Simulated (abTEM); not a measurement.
# GaNi₃ seen along [001] in a scanning transmission electron microscope

GaNi₃, cubic, space group Pm3̄m (No. 221), with a = 3.593 Å. Multislice simulation (abTEM) with 100 keV electrons focused to a probe of 18 mrad half-angle, through 43 Å of crystal along [001], with the atoms at rest. The potential is that of free atoms plus the change by bonding from a PBE density from GPAW (a 450 eV cutoff and 7 × 7 × 7 k-points). The annular bright-field detector collects from 9 to 18 mrad.

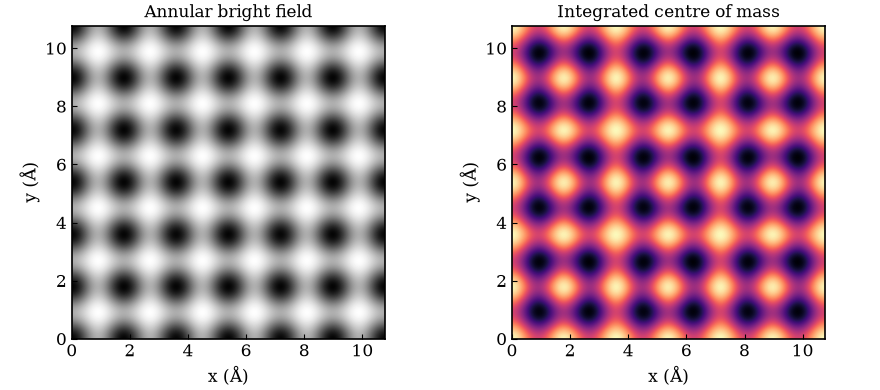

In the annular bright field atoms are dark: the Ni column lies about 66 % under the open gap and Ga about 65 %. The integrated centre-of-mass signal is built from the deflection of the beam and is bright on the atoms; here the Ga column is the brightest and Ni the faintest of the columns.

The structure is taken as given: this run doesn't tell whether it is the form that the compound takes at room conditions.

Cost of the run (abTEM, STEM image, GaNi3): 8.4 s of wall time on 1 thread of Arm Neoverse N1, shared host.
